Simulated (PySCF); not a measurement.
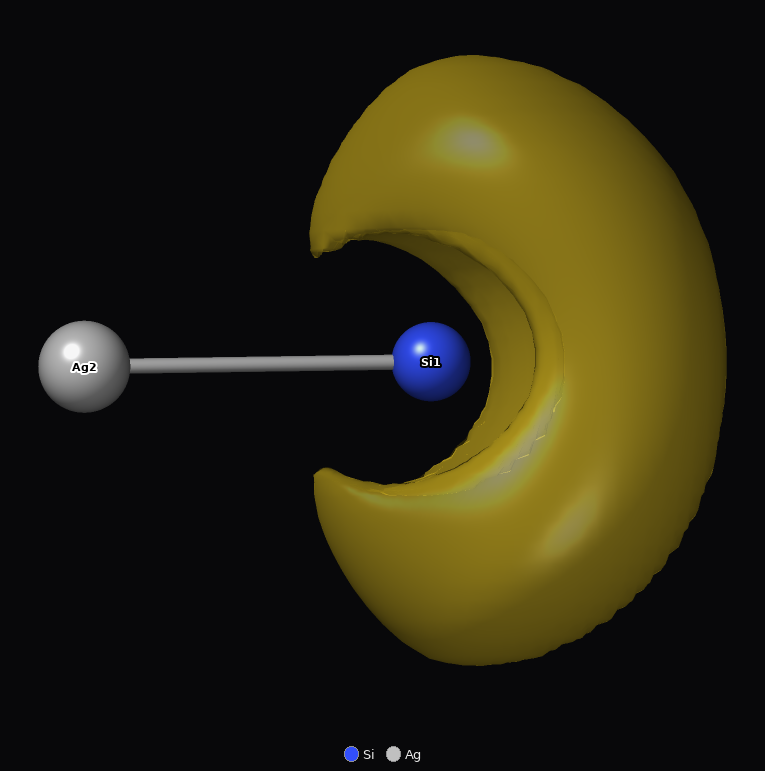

The picture shows: SiAg (doublet). Isosurface of the electron localisation function at 0.8 (yellow), seen from one side. Core shells and regions of very low density are left out.

Theory: PBE0/x2c-TZVPPall, spin-free X2C-1e, Gaussian nucleus, at a bond length of 2.394 Å in PySCF 2.14.0.

What do the ELF domains correspond to?

Answer. The surface consists of one lobe on Si, pointing away from the bonds (non-bonding electrons).

Values along some short contacts:
Si–Ag (2.39 Å): the ELF peaks at about 0.70 in the valence shell of Si, 1.0 Å from its nucleus, and is about 0.45 at the midpoint.
